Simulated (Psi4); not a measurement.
**TPSS/def2-SVPD run of CH2BrCl (bromochloromethane)**

What is the vertical ionisation energy of CH2BrCl (bromochloromethane) at TPSS/def2-SVPD? 

The results are computed with Psi4 1.11.

16 further runs of the same task are left out: 16 that didn't finish.

## 1. The system as given

The species is CH2BrCl (5 atoms), meant as a singlet with charge 0. SMILES: `ClCBr`. The coordinates come from a PBE0-D4/def2-TZVP relaxation.

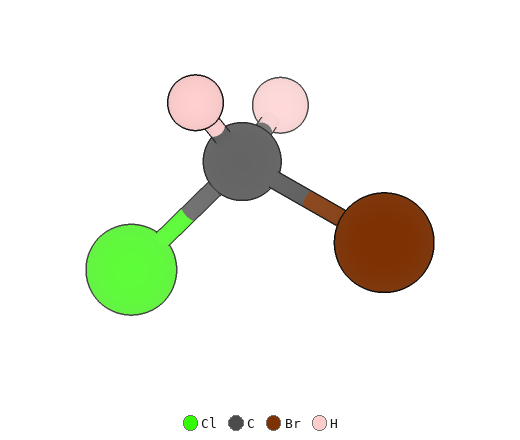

The structure, seen from a chosen angle (chlorine green, carbon dark grey, bromine brown, hydrogen pink).

## 2. Energy and forces at TPSS/def2-SVPD

calc.in reads:

```
memory 2.2 GB

molecule m {
  Cl    -3.05221005     0.29969167     0.98061668
  C      0.00090707     0.09312570    -0.29963497
  Br     2.48017105    -1.13780410     2.07490039
  H      0.60115967     1.96454038    -0.88216195
  H     -0.03004665    -1.21955365    -1.87372014
  units au
  symmetry c1
}

set globals {
  basis def2-SVPD
  puream true
  e_convergence 1e-09
  d_convergence 1e-08
  scf_type pk
  dft_radial_points 99
  dft_spherical_points 590
}

e_tot, wfn = gradient('tpss', return_wfn=True)
oeprop(wfn, 'LOWDIN_CHARGES', 'WIBERG_LOWDIN_INDICES', 'MAYER_INDICES', title='TPSS')
print_variables()
```

Run with:

```bash
psi4 -n 1 calc.in calc.out
```

calc.out:

```text
[...]
  Running in c1 symmetry.
[...]
  Nuclear repulsion =  219.356437136673179
[...]
  Multiplicity = 1
[...]
  Nalpha       = 30
  Nbeta        = 30
[...]
    Number of basis functions: 104
[...]
   @RKS iter   1: -3072.74534493631745   -1.11068e+00   1.39786e-02 DIIS/ADIIS
[...]
   @RKS iter  11: -3073.12567176015546   -8.18545e-11   9.25391e-09 DIIS
[...]
    Orbital Energies [Eh]
    ---------------------
    Doubly Occupied:
       1A   -481.680444     2A   -100.999997     3A    -61.931697
       4A    -55.783287     5A    -55.778932     6A    -55.778776
       7A    -10.121169     8A     -9.270147     9A     -8.489001
      10A     -7.058160    11A     -7.046549    12A     -7.045939
      13A     -6.338762    14A     -6.324288    15A     -6.323742
      16A     -2.504427    17A     -2.500875    18A     -2.500467
      19A     -2.489643    20A     -2.489641    21A     -0.837116
      22A     -0.745116    23A     -0.615494    24A     -0.459978
      25A     -0.428495    26A     -0.404671    27A     -0.295419
      28A     -0.292488    29A     -0.268040    30A     -0.264991
[...]
  @RKS Final Energy: -3073.12567176015546
   => Energetics <=
    Nuclear Repulsion Energy =            219.3564371366731791
    One-Electron Energy =               -4705.6334552324233300
    Two-Electron Energy =                1538.7792230237096192
    DFT Exchange-Correlation Energy =    -125.6278766881146680
    Empirical Dispersion Energy =           0.0000000000000000
    VV10 Nonlocal Energy =                  0.0000000000000000
    Total Energy =                      -3073.1256717601554556
[...]
 Multipole Moments:
 ------------------------------------------------------------------------------------
     Multipole            Electronic (a.u.)      Nuclear  (a.u.)        Total (a.u.)
 ------------------------------------------------------------------------------------
 L = 1.  Multiply by 2.5417464519 to convert [e a0] to [Debye]
 Dipole X            :          6.6700420           -6.5299716            0.1400704
 Dipole Y            :         -2.7545628            2.9054683            0.1509055
 Dipole Z            :          4.5994646           -5.1732225           -0.5737579
 Magnitude           :                                                    0.6095821
[...]
  -Total Gradient:
     Atom            X                  Y                   Z
    ------   -----------------  -----------------  -----------------
       1        0.013103241397    -0.001140671388    -0.004677810977
       2       -0.003914068172    -0.000090819731     0.002780663509
       3       -0.007367871675     0.003391534145    -0.006200270371
       4       -0.002060596255    -0.006912899024     0.002231070071
       5        0.000251737360     0.004751301716     0.005863417697
[...]
```

Wall time 42 s (1 thread of AMD EPYC 7B13 (Zen 3), shared host); peak memory 1 GiB.

## 3. The doublet cation, same level

input.json reads:

```json
{
  "schema_name": "qcschema_input",
  "schema_version": 1,
  "molecule": {
    "schema_name": "qcschema_molecule",
    "schema_version": 2,
    "symbols": ["Cl", "C", "Br", "H", "H"],
    "geometry": [-3.05221005, 0.29969167, 0.98061668, 0.00090707, 0.0931257, -0.29963497, 2.48017105, -1.1378041, 2.07490039, 0.60115967, 1.96454038, -0.88216195, -0.03004665, -1.21955365, -1.87372014],
    "molecular_charge": 1,
    "molecular_multiplicity": 2,
    "fix_symmetry": "c1"
  },
  "driver": "gradient",
  "model": {
    "method": "tpss",
    "basis": "def2-SVPD"
  },
  "keywords": {
    "reference": "uks",
    "puream": true,
    "e_convergence": 1e-09,
    "d_convergence": 1e-08,
    "scf_type": "pk",
    "dft_radial_points": 99,
    "dft_spherical_points": 590,
    "maxiter": 100,
    "scf_properties": ["DIPOLE", "QUADRUPOLE", "MAYER_INDICES"]
  }
}
```

Run with:

```bash
psi4 --qcschema input.json -n 1 --memory 2200MB
```

stdout, shortened:

```text
[...]
  Running in c1 symmetry.
[...]
  Nuclear repulsion =  219.356437136673179
[...]
  Multiplicity = 2
[...]
  Nalpha       = 30
  Nbeta        = 29
[...]
    Number of basis functions: 104
[...]
   @UKS iter   1: -3072.40190832093595   -7.67243e-01   1.35081e-02 ADIIS/DIIS
[...]
   @UKS iter  16: -3072.74128122817228   -5.45697e-12   3.91114e-09 DIIS
[...]
   @S^2 Observed:                7.514368586E-01
[...]
  @UKS Final Energy: -3072.74128122817228
   => Energetics <=
    Nuclear Repulsion Energy =            219.3564371366731791
    One-Electron Energy =               -4689.7195897345409321
    Two-Electron Energy =                1522.9150275989122747
    DFT Exchange-Correlation Energy =    -125.2931562292166063
    Empirical Dispersion Energy =           0.0000000000000000
    VV10 Nonlocal Energy =                  0.0000000000000000
    Total Energy =                      -3072.7412812281722836
[...]
 Multipole Moments:
 ------------------------------------------------------------------------------------
     Multipole            Electronic (a.u.)      Nuclear  (a.u.)        Total (a.u.)
 ------------------------------------------------------------------------------------
 L = 1.  Multiply by 2.5417464519 to convert [e a0] to [Debye]
 Dipole X            :          6.2849385           -6.5299716           -0.2450331
 Dipole Y            :         -2.5914779            2.9054683            0.3139903
 Dipole Z            :          4.3209141           -5.1732225           -0.8523084
 Magnitude           :                                                    0.9407766
 L = 2.  Multiply by 1.3450342976 to convert [e a0^2] to [Debye ang]
 Quadrupole XX       :       -373.0286286          353.7402202          -19.2884084
 Quadrupole XY       :         92.1726824          -93.6430916           -1.4704092
[...]
  -Total Gradient:
     Atom            X                  Y                   Z
    ------   -----------------  -----------------  -----------------
       1        0.001879915830    -0.002222766995     0.005941366373
       2        0.013535294467     0.007234572664    -0.031849324145
       3       -0.006683935379     0.000376144922     0.003047151415
       4       -0.006852011006    -0.015266993434     0.007513980065
       5       -0.001867393049     0.009877480972     0.015344284588
[...]
```

The result, in JSON:

```text
{
 "driver": "gradient",
 "model": {
  "method": "tpss",
  "basis": "def2-SVPD"
 },
 "success": true,
 "return_result": [0.0018799158302225116, -0.0022227669945085494, 0.0059413663730412125, 0.013535294467090958, 0.007234572663831068, -0.03184932414458147, -0.006683935378633224, 0.0003761449217768928, 0.0030471514154244705, -0.006852011006386272, -0.015266993433927345, 0.007513980065045861, -0.0018673930489508973, 0.009877480971642039, 0.015344284588348134],
 "properties": {
  "calcinfo_nbasis": 104,
  "calcinfo_nmo": 104,
  "calcinfo_nalpha": 30,
  "calcinfo_nbeta": 29,
  "calcinfo_natom": 5,
  "nuclear_repulsion_energy": 219.35643713667318,
  "return_energy": -3072.7412812281723,
  "return_gradient": [0.0018799158302225116, -0.0022227669945085494, 0.0059413663730412125, 0.013535294467090958, 0.007234572663831068, -0.03184932414458147, -0.006683935378633224, 0.0003761449217768928, 0.0030471514154244705, -0.006852011006386272, -0.015266993433927345, 0.007513980065045861, -0.0018673930489508973, 0.009877480971642039, 0.015344284588348134],
  "scf_one_electron_energy": -4689.719589734541,
  "scf_two_electron_energy": 1522.9150275989123,
  "scf_xc_energy": -125.2931562292166,
  "scf_dipole_moment": [-0.2450330648768846, 0.31399032903100643, -0.8523083566959277],
  "scf_total_energy": -3072.7412812281723,
  "scf_total_gradient": [0.0018799158302225116, -0.0022227669945085494, 0.0059413663730412125, 0.013535294467090958, 0.007234572663831068, -0.03184932414458147, -0.006683935378633224, 0.0003761449217768928, 0.0030471514154244705, -0.006852011006386272, -0.015266993433927345, 0.007513980065045861, -0.0018673930489508973, 0.009877480971642039, 0.015344284588348134],
  "scf_iterations": 16
 }
}
```

Run time: 83 s. Hardware: 1 thread of AMD EPYC 7B13 (Zen 3), shared host; peak memory 1 GiB.

## 4. What came out

Level: TPSS/def2-SVPD.

```
                                          quantity           value
                     singlet CH2BrCl: total energy  -3073.12567 Eh
                    singlet CH2BrCl: dipole moment          1.55 D
                      singlet CH2BrCl: HOMO energy        -7.21 eV
                      singlet CH2BrCl: LUMO energy        -1.71 eV
                    singlet CH2BrCl: HOMO–LUMO gap         5.50 eV
         singlet CH2BrCl: largest force on an atom      0.718 eV/Å
                      doublet cation: total energy  -3072.74128 Eh
doublet cation: HOMO energy (highest over α and β)       -13.88 eV
 doublet cation: LUMO energy (lowest over α and β)       -13.67 eV
                              doublet cation: ⟨S²⟩           0.751
          doublet cation: largest force on an atom      1.818 eV/Å
vertical ionisation energy (to the doublet cation)       10.460 eV
```

Removing an electron at fixed nuclei costs 10.46 eV (1009 kJ/mol). The largest force (singlet CH2BrCl) is 0.72 eV/Å: the shape isn't a stationary point for this species at this level. The negative HOMO energy of the first species, 7.21 eV, lies 3.25 eV below that difference.
